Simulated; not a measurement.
# Where Si sits on V(100)

Si atoms on one face of a V(100) slab of five planes, one for every four atoms of the outermost plane. The atoms were relaxed with PBE. Deeper planes are drawn paler.

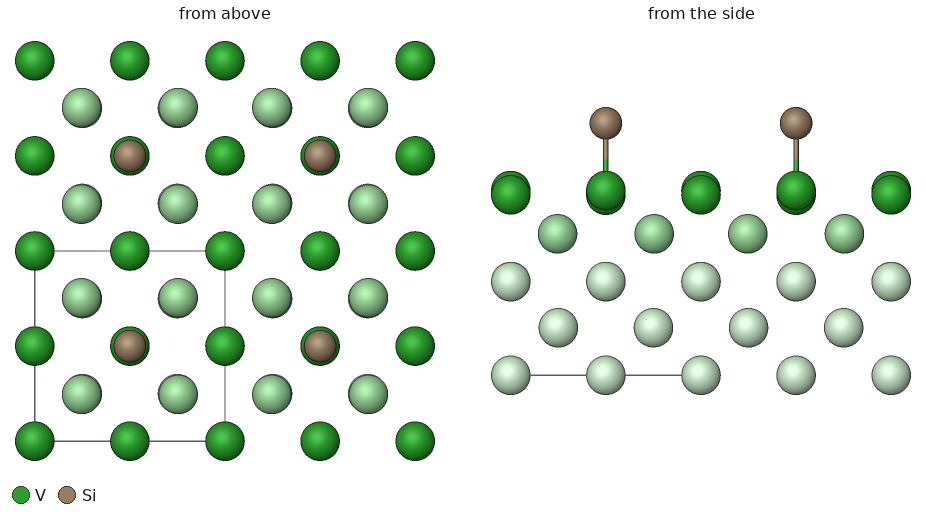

Each Si sits on top of one atom, 2.21 Å above the outermost plane of V, with Si–V distances of 2.29 Å. Whether another site would be lower in energy isn't told by this run.

The run (relaxation of atoms and DOS, PBE, V20Si, 21 atoms, k-mesh 5×5×1, cutoff 420 eV) took 4.7 min on 4 threads of Arm Neoverse V2, shared host.
